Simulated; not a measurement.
# Run report: TaN2H4Cl3, molecular dynamics (part 1 of 3)

TaN2H4Cl3, computed with RKS PBE/def2-SVP.

It belongs to a series of runs on one base structure; here: dynamics from the start. Figures and captions count atoms from 1; the log counts them from 0 in places.

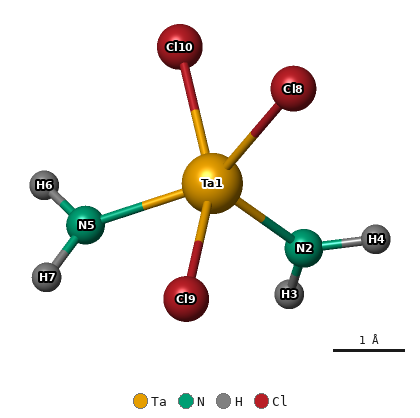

Figure 1. The input geometry (ball-and-stick view, seen at a tilt; atoms are numbered from 1 in the order of the input). Sticks mark near contacts. Bond lengths as drawn: Cl–Ta 2.36 to 2.37 Å, H–N 1.03 Å and N–Ta 1.95 to 1.99 Å.

### Input
```yaml
crystal:
  periodic: [false, false, false]
  atoms:
    - { symbol: Ta, position_ang: [0.165849, 0.018954, 0.04679] }
    - { symbol: "N", position_ang: [2.111071, -0.011748, -0.066359] }
    - { symbol: H, position_ang: [2.769591, -0.040481, 0.718599] }
    - { symbol: H, position_ang: [2.60643, 0.002024, -0.966992] }
    - { symbol: "N", position_ang: [-0.258202, -0.028842, 1.993364] }
    - { symbol: H, position_ang: [-0.527545, -0.885192, 2.490676] }
    - { symbol: H, position_ang: [-0.4962, 0.806455, 2.540027] }
    - { symbol: Cl, position_ang: [-0.740331, 0.095788, -2.129427] }
    - { symbol: Cl, position_ang: [-0.240882, 2.342102, 0.28681] }
    - { symbol: Cl, position_ang: [-0.319782, -2.299059, 0.156512] }
basis:
  gaussian: { orbitals: def2-SVP }
hamiltonian:
  xc: pbe
md:
  timestep: 0.5
  n_steps: 250
  ensemble: nvt_langevin
  temperature: 1500.0
  initial_velocities: maxwell_boltzmann
  seed: 887116
  friction: 0.02
```

Command:
```bash
dft run input.yaml --threads 4 --pin off --max-ram 5120MiB --backend cpu --events-out ev --progress --plain --runs-dir out
```

### The program's output
```
Engine: dft, aarch64-unknown-linux-gnu
Functional definition: PBE
  parameter kappa = 0.804
  parameter beta = 0.06672455060314922
  exchange = pbe_x(kappa = kappa, mu = beta*pi^2/3)
  correlation = pbe_c(beta = beta)
1465 factors; their error is unknown
mean field evaluation 1: about -42123.3077 eV, gradient 9.0e1 eV
mean field evaluation 2: about -41950.5053 eV, gradient 2.4e2 eV
mean field evaluation 4: about -42135.1528 eV, gradient 4.4e1 eV
mean field evaluation 8: about -42140.1351 eV, gradient 5.7e-1 eV
mean field evaluation 16: about -42140.0475 eV, gradient 2.7e-3 eV
mean field -42140.04749975 eV, -1548.6181820655 hartree, gradient 3.8e-5 eV, S^2 0.000000; 0 other end points of the search recorded, 0 dependent functions left out
the calculation of the forces begins
reference -42140.04756452 eV, -1548.6181844459 hartree; 41, 41 occupied and 93, 93 virtual orbitals, 1465 factors
md step     0: t =     0.00 fs  T =  1350.0 K  F+E_penalty+E_count = -42140.04749975 eV  E_kin = 1.745010 eV  (31 SCF iters)
these checks for a lower state are left out or cut short: starts, cluster_reference, orbital_swaps, neighbouring_geometries, increment
1465 factors; their error is unknown
mean field -42140.01319422 eV, -1548.6169213606 hartree, gradient 1.7e-5 eV, S^2 0.000000; 0 other end points of the search recorded, 0 dependent functions left out
the calculation of the forces begins
reference -42140.01325897 eV, -1548.6169237401 hartree; 41, 41 occupied and 93, 93 virtual orbitals, 1465 factors
md step     1: t =     0.50 fs  T =  1242.7 K  F+E_penalty+E_count = -42140.01319422 eV  E_kin = 1.606264 eV  (34 SCF iters)
[... from here on the SCF iterations and repeated set-up lines of each step are left out, up to the last step ...]
md step     2: t =     1.00 fs  T =  1252.1 K  F+E_penalty+E_count = -42139.92576448 eV  E_kin = 1.618512 eV  (34 SCF iters)
md step     3: t =     1.50 fs  T =  1104.3 K  F+E_penalty+E_count = -42139.83619693 eV  E_kin = 1.427450 eV  (32 SCF iters)
md step     4: t =     2.00 fs  T =  1189.0 K  F+E_penalty+E_count = -42139.78665206 eV  E_kin = 1.536879 eV  (33 SCF iters)
md step     5: t =     2.50 fs  T =  1014.6 K  F+E_penalty+E_count = -42139.77509267 eV  E_kin = 1.311432 eV  (33 SCF iters)
md step     6: t =     3.00 fs  T =   938.8 K  F+E_penalty+E_count = -42139.78817249 eV  E_kin = 1.213512 eV  (34 SCF iters)
md step     7: t =     3.50 fs  T =   989.2 K  F+E_penalty+E_count = -42139.79165648 eV  E_kin = 1.278672 eV  (34 SCF iters)
md step     8: t =     4.00 fs  T =   986.9 K  F+E_penalty+E_count = -42139.76064216 eV  E_kin = 1.275697 eV  (34 SCF iters)
md step     9: t =     4.50 fs  T =   896.2 K  F+E_penalty+E_count = -42139.69620785 eV  E_kin = 1.158473 eV  (34 SCF iters)
md step    10: t =     5.00 fs  T =   867.0 K  F+E_penalty+E_count = -42139.60909285 eV  E_kin = 1.120746 eV  (34 SCF iters)
md step    11: t =     5.50 fs  T =   775.9 K  F+E_penalty+E_count = -42139.52047555 eV  E_kin = 1.002986 eV  (33 SCF iters)
md step    12: t =     6.00 fs  T =   751.6 K  F+E_penalty+E_count = -42139.45043448 eV  E_kin = 0.971561 eV  (33 SCF iters)
md step    13: t =     6.50 fs  T =   699.1 K  F+E_penalty+E_count = -42139.41687855 eV  E_kin = 0.903678 eV  (33 SCF iters)
md step    14: t =     7.00 fs  T =   730.4 K  F+E_penalty+E_count = -42139.43074320 eV  E_kin = 0.944143 eV  (33 SCF iters)
md step    15: t =     7.50 fs  T =   692.0 K  F+E_penalty+E_count = -42139.47071098 eV  E_kin = 0.894508 eV  (34 SCF iters)
md step    16: t =     8.00 fs  T =   747.5 K  F+E_penalty+E_count = -42139.51501273 eV  E_kin = 0.966274 eV  (34 SCF iters)
md step    17: t =     8.50 fs  T =   788.0 K  F+E_penalty+E_count = -42139.54864649 eV  E_kin = 1.018509 eV  (33 SCF iters)
md step    18: t =     9.00 fs  T =   842.8 K  F+E_penalty+E_count = -42139.55215724 eV  E_kin = 1.089350 eV  (34 SCF iters)
md step    19: t =     9.50 fs  T =   794.1 K  F+E_penalty+E_count = -42139.52120408 eV  E_kin = 1.026417 eV  (33 SCF iters)
md step    20: t =    10.00 fs  T =   744.6 K  F+E_penalty+E_count = -42139.46538609 eV  E_kin = 0.962459 eV  (34 SCF iters)
md step    21: t =    10.50 fs  T =   743.9 K  F+E_penalty+E_count = -42139.40834425 eV  E_kin = 0.961602 eV  (33 SCF iters)
md step    22: t =    11.00 fs  T =   752.0 K  F+E_penalty+E_count = -42139.37988041 eV  E_kin = 0.971981 eV  (33 SCF iters)
md step    23: t =    11.50 fs  T =   809.8 K  F+E_penalty+E_count = -42139.37957118 eV  E_kin = 1.046737 eV  (33 SCF iters)
md step    24: t =    12.00 fs  T =   918.0 K  F+E_penalty+E_count = -42139.38678464 eV  E_kin = 1.186636 eV  (33 SCF iters)
md step    25: t =    12.50 fs  T =   889.7 K  F+E_penalty+E_count = -42139.39710878 eV  E_kin = 1.150018 eV  (34 SCF iters)
md step    26: t =    13.00 fs  T =  1010.3 K  F+E_penalty+E_count = -42139.40191751 eV  E_kin = 1.305941 eV  (33 SCF iters)
md step    27: t =    13.50 fs  T =   926.2 K  F+E_penalty+E_count = -42139.38793598 eV  E_kin = 1.197167 eV  (34 SCF iters)
md step    28: t =    14.00 fs  T =  1027.8 K  F+E_penalty+E_count = -42139.34769483 eV  E_kin = 1.328529 eV  (33 SCF iters)
md step    29: t =    14.50 fs  T =   948.1 K  F+E_penalty+E_count = -42139.28896991 eV  E_kin = 1.225453 eV  (34 SCF iters)
md step    30: t =    15.00 fs  T =   812.7 K  F+E_penalty+E_count = -42139.23654520 eV  E_kin = 1.050483 eV  (34 SCF iters)
md step    31: t =    15.50 fs  T =   857.4 K  F+E_penalty+E_count = -42139.19780055 eV  E_kin = 1.108245 eV  (34 SCF iters)
md step    32: t =    16.00 fs  T =   867.3 K  F+E_penalty+E_count = -42139.16235220 eV  E_kin = 1.121105 eV  (34 SCF iters)
md step    33: t =    16.50 fs  T =   817.4 K  F+E_penalty+E_count = -42139.13441788 eV  E_kin = 1.056616 eV  (34 SCF iters)
md step    34: t =    17.00 fs  T =   703.7 K  F+E_penalty+E_count = -42139.12710388 eV  E_kin = 0.909633 eV  (34 SCF iters)
md step    35: t =    17.50 fs  T =   760.7 K  F+E_penalty+E_count = -42139.13435427 eV  E_kin = 0.983249 eV  (34 SCF iters)
md step    36: t =    18.00 fs  T =   700.8 K  F+E_penalty+E_count = -42139.14317703 eV  E_kin = 0.905870 eV  (34 SCF iters)
md step    37: t =    18.50 fs  T =   751.8 K  F+E_penalty+E_count = -42139.14228076 eV  E_kin = 0.971768 eV  (34 SCF iters)
md step    38: t =    19.00 fs  T =   685.6 K  F+E_penalty+E_count = -42139.12478368 eV  E_kin = 0.886192 eV  (34 SCF iters)
md step    39: t =    19.50 fs  T =   684.3 K  F+E_penalty+E_count = -42139.10610053 eV  E_kin = 0.884587 eV  (35 SCF iters)
md step    40: t =    20.00 fs  T =   699.4 K  F+E_penalty+E_count = -42139.09230408 eV  E_kin = 0.904084 eV  (34 SCF iters)
md step    41: t =    20.50 fs  T =   703.8 K  F+E_penalty+E_count = -42139.07854774 eV  E_kin = 0.909732 eV  (34 SCF iters)
md step    42: t =    21.00 fs  T =   680.6 K  F+E_penalty+E_count = -42139.07191915 eV  E_kin = 0.879768 eV  (34 SCF iters)
md step    43: t =    21.50 fs  T =   705.3 K  F+E_penalty+E_count = -42139.08277278 eV  E_kin = 0.911685 eV  (33 SCF iters)
md step    44: t =    22.00 fs  T =   722.2 K  F+E_penalty+E_count = -42139.10968176 eV  E_kin = 0.933547 eV  (34 SCF iters)
md step    45: t =    22.50 fs  T =   792.9 K  F+E_penalty+E_count = -42139.13473854 eV  E_kin = 1.024965 eV  (33 SCF iters)
md step    46: t =    23.00 fs  T =   793.5 K  F+E_penalty+E_count = -42139.14653905 eV  E_kin = 1.025693 eV  (34 SCF iters)
md step    47: t =    23.50 fs  T =   802.0 K  F+E_penalty+E_count = -42139.14688889 eV  E_kin = 1.036709 eV  (34 SCF iters)
md step    48: t =    24.00 fs  T =   811.0 K  F+E_penalty+E_count = -42139.13933270 eV  E_kin = 1.048345 eV  (34 SCF iters)
md step    49: t =    24.50 fs  T =   750.2 K  F+E_penalty+E_count = -42139.12903958 eV  E_kin = 0.969654 eV  (34 SCF iters)
md step    50: t =    25.00 fs  T =   714.8 K  F+E_penalty+E_count = -42139.12079715 eV  E_kin = 0.923937 eV  (34 SCF iters)
md step    51: t =    25.50 fs  T =   706.3 K  F+E_penalty+E_count = -42139.11314977 eV  E_kin = 0.912983 eV  (34 SCF iters)
md step    52: t =    26.00 fs  T =   749.8 K  F+E_penalty+E_count = -42139.10534182 eV  E_kin = 0.969235 eV  (32 SCF iters)
md step    53: t =    26.50 fs  T =   775.5 K  F+E_penalty+E_count = -42139.09484764 eV  E_kin = 1.002402 eV  (32 SCF iters)
md step    54: t =    27.00 fs  T =   828.5 K  F+E_penalty+E_count = -42139.08433885 eV  E_kin = 1.070951 eV  (33 SCF iters)
md step    55: t =    27.50 fs  T =   788.1 K  F+E_penalty+E_count = -42139.07344293 eV  E_kin = 1.018709 eV  (34 SCF iters)
md step    56: t =    28.00 fs  T =   798.2 K  F+E_penalty+E_count = -42139.06111678 eV  E_kin = 1.031814 eV  (34 SCF iters)
md step    57: t =    28.50 fs  T =   777.0 K  F+E_penalty+E_count = -42139.04317579 eV  E_kin = 1.004362 eV  (33 SCF iters)
md step    58: t =    29.00 fs  T =   786.8 K  F+E_penalty+E_count = -42139.01237887 eV  E_kin = 1.017023 eV  (34 SCF iters)
md step    59: t =    29.50 fs  T =   725.5 K  F+E_penalty+E_count = -42138.97224574 eV  E_kin = 0.937722 eV  (33 SCF iters)
md step    60: t =    30.00 fs  T =   786.5 K  F+E_penalty+E_count = -42138.93970729 eV  E_kin = 1.016572 eV  (33 SCF iters)
md step    61: t =    30.50 fs  T =   865.7 K  F+E_penalty+E_count = -42138.93751550 eV  E_kin = 1.119066 eV  (33 SCF iters)
md step    62: t =    31.00 fs  T =   985.0 K  F+E_penalty+E_count = -42138.97249341 eV  E_kin = 1.273248 eV  (34 SCF iters)
md step    63: t =    31.50 fs  T =   997.6 K  F+E_penalty+E_count = -42139.01761221 eV  E_kin = 1.289557 eV  (34 SCF iters)
md step    64: t =    32.00 fs  T =  1055.6 K  F+E_penalty+E_count = -42139.05836889 eV  E_kin = 1.364405 eV  (33 SCF iters)
md step    65: t =    32.50 fs  T =  1122.6 K  F+E_penalty+E_count = -42139.09327535 eV  E_kin = 1.451108 eV  (33 SCF iters)
md step    66: t =    33.00 fs  T =  1073.3 K  F+E_penalty+E_count = -42139.10269200 eV  E_kin = 1.387375 eV  (35 SCF iters)
md step    67: t =    33.50 fs  T =  1002.9 K  F+E_penalty+E_count = -42139.09153716 eV  E_kin = 1.296345 eV  (34 SCF iters)
md step    68: t =    34.00 fs  T =   954.2 K  F+E_penalty+E_count = -42139.07871401 eV  E_kin = 1.233367 eV  (33 SCF iters)
md step    69: t =    34.50 fs  T =   926.2 K  F+E_penalty+E_count = -42139.06262008 eV  E_kin = 1.197255 eV  (34 SCF iters)
md step    70: t =    35.00 fs  T =   856.2 K  F+E_penalty+E_count = -42139.04473726 eV  E_kin = 1.106660 eV  (34 SCF iters)
md step    71: t =    35.50 fs  T =   866.6 K  F+E_penalty+E_count = -42139.04031416 eV  E_kin = 1.120133 eV  (33 SCF iters)
md step    72: t =    36.00 fs  T =   955.9 K  F+E_penalty+E_count = -42139.05517378 eV  E_kin = 1.235539 eV  (32 SCF iters)
md step    73: t =    36.50 fs  T =  1103.9 K  F+E_penalty+E_count = -42139.08831394 eV  E_kin = 1.426934 eV  (33 SCF iters)
md step    74: t =    37.00 fs  T =  1141.3 K  F+E_penalty+E_count = -42139.12447280 eV  E_kin = 1.475258 eV  (32 SCF iters)
md step    75: t =    37.50 fs  T =  1162.9 K  F+E_penalty+E_count = -42139.15021829 eV  E_kin = 1.503132 eV  (32 SCF iters)
md step    76: t =    38.00 fs  T =  1015.9 K  F+E_penalty+E_count = -42139.17211581 eV  E_kin = 1.313133 eV  (34 SCF iters)
md step    77: t =    38.50 fs  T =   898.9 K  F+E_penalty+E_count = -42139.18477206 eV  E_kin = 1.161888 eV  (34 SCF iters)
md step    78: t =    39.00 fs  T =   848.5 K  F+E_penalty+E_count = -42139.18376007 eV  E_kin = 1.096786 eV  (34 SCF iters)
md step    79: t =    39.50 fs  T =   850.8 K  F+E_penalty+E_count = -42139.16578618 eV  E_kin = 1.099763 eV  (33 SCF iters)
md step    80: t =    40.00 fs  T =   784.8 K  F+E_penalty+E_count = -42139.13027032 eV  E_kin = 1.014448 eV  (34 SCF iters)
md step    81: t =    40.50 fs  T =   652.2 K  F+E_penalty+E_count = -42139.08455745 eV  E_kin = 0.843015 eV  (34 SCF iters)
md step    82: t =    41.00 fs  T =   639.6 K  F+E_penalty+E_count = -42139.03226102 eV  E_kin = 0.826759 eV  (34 SCF iters)
md step    83: t =    41.50 fs  T =   573.8 K  F+E_penalty+E_count = -42138.98575396 eV  E_kin = 0.741714 eV  (33 SCF iters)
md step    84: t =    42.00 fs  T =   605.0 K  F+E_penalty+E_count = -42138.96914870 eV  E_kin = 0.782050 eV  (33 SCF iters)
md step    85: t =    42.50 fs  T =   690.9 K  F+E_penalty+E_count = -42138.98107522 eV  E_kin = 0.893028 eV  (33 SCF iters)
md step    86: t =    43.00 fs  T =   724.9 K  F+E_penalty+E_count = -42138.99174076 eV  E_kin = 0.937042 eV  (34 SCF iters)
md step    87: t =    43.50 fs  T =   716.0 K  F+E_penalty+E_count = -42138.98120425 eV  E_kin = 0.925557 eV  (34 SCF iters)
md step    88: t =    44.00 fs  T =   749.4 K  F+E_penalty+E_count = -42138.95211128 eV  E_kin = 0.968654 eV  (34 SCF iters)
md step    89: t =    44.50 fs  T =   884.8 K  F+E_penalty+E_count = -42138.91490446 eV  E_kin = 1.143684 eV  (33 SCF iters)
md step    90: t =    45.00 fs  T =   913.6 K  F+E_penalty+E_count = -42138.87180722 eV  E_kin = 1.180980 eV  (33 SCF iters)
md step    91: t =    45.50 fs  T =   838.4 K  F+E_penalty+E_count = -42138.83617528 eV  E_kin = 1.083775 eV  (33 SCF iters)
md step    92: t =    46.00 fs  T =   941.1 K  F+E_penalty+E_count = -42138.83042025 eV  E_kin = 1.216404 eV  (33 SCF iters)
md step    93: t =    46.50 fs  T =  1092.1 K  F+E_penalty+E_count = -42138.85130783 eV  E_kin = 1.411630 eV  (32 SCF iters)
md step    94: t =    47.00 fs  T =  1115.1 K  F+E_penalty+E_count = -42138.88650834 eV  E_kin = 1.441388 eV  (33 SCF iters)
md step    95: t =    47.50 fs  T =  1120.0 K  F+E_penalty+E_count = -42138.92967811 eV  E_kin = 1.447776 eV  (33 SCF iters)
md step    96: t =    48.00 fs  T =  1168.7 K  F+E_penalty+E_count = -42138.98403566 eV  E_kin = 1.510720 eV  (33 SCF iters)
md step    97: t =    48.50 fs  T =  1111.7 K  F+E_penalty+E_count = -42139.04411514 eV  E_kin = 1.437034 eV  (33 SCF iters)
md step    98: t =    49.00 fs  T =  1122.2 K  F+E_penalty+E_count = -42139.10022396 eV  E_kin = 1.450507 eV  (33 SCF iters)
md step    99: t =    49.50 fs  T =  1341.3 K  F+E_penalty+E_count = -42139.15073790 eV  E_kin = 1.733778 eV  (33 SCF iters)
md step   100: t =    50.00 fs  T =  1323.5 K  F+E_penalty+E_count = -42139.18469254 eV  E_kin = 1.710814 eV  (32 SCF iters)
md step   101: t =    50.50 fs  T =  1332.6 K  F+E_penalty+E_count = -42139.18601505 eV  E_kin = 1.722532 eV  (34 SCF iters)
md step   102: t =    51.00 fs  T =  1261.2 K  F+E_penalty+E_count = -42139.15182479 eV  E_kin = 1.630237 eV  (33 SCF iters)
md step   103: t =    51.50 fs  T =  1218.1 K  F+E_penalty+E_count = -42139.09513876 eV  E_kin = 1.574580 eV  (33 SCF iters)
md step   104: t =    52.00 fs  T =  1176.8 K  F+E_penalty+E_count = -42139.02938114 eV  E_kin = 1.521137 eV  (33 SCF iters)
md step   105: t =    52.50 fs  T =  1176.5 K  F+E_penalty+E_count = -42138.97126846 eV  E_kin = 1.520784 eV  (33 SCF iters)
md step   106: t =    53.00 fs  T =  1169.2 K  F+E_penalty+E_count = -42138.93142671 eV  E_kin = 1.511313 eV  (33 SCF iters)
md step   107: t =    53.50 fs  T =  1101.5 K  F+E_penalty+E_count = -42138.89386114 eV  E_kin = 1.423747 eV  (34 SCF iters)
md step   108: t =    54.00 fs  T =  1119.5 K  F+E_penalty+E_count = -42138.84548744 eV  E_kin = 1.447102 eV  (33 SCF iters)
md step   109: t =    54.50 fs  T =  1087.0 K  F+E_penalty+E_count = -42138.77987046 eV  E_kin = 1.405095 eV  (33 SCF iters)
md step   110: t =    55.00 fs  T =   960.8 K  F+E_penalty+E_count = -42138.69640625 eV  E_kin = 1.241887 eV  (33 SCF iters)
md step   111: t =    55.50 fs  T =   966.4 K  F+E_penalty+E_count = -42138.60747172 eV  E_kin = 1.249110 eV  (32 SCF iters)
md step   112: t =    56.00 fs  T =   973.5 K  F+E_penalty+E_count = -42138.51925155 eV  E_kin = 1.258344 eV  (33 SCF iters)
```

Run time: the PBE/def2-SVP dynamics run behind this (10 atoms in its input) took 9.2 min of wall time on 4 threads of Arm Neoverse V1, with a peak memory of 0.21 GiB. The host was shared with other jobs. The program was a development build.
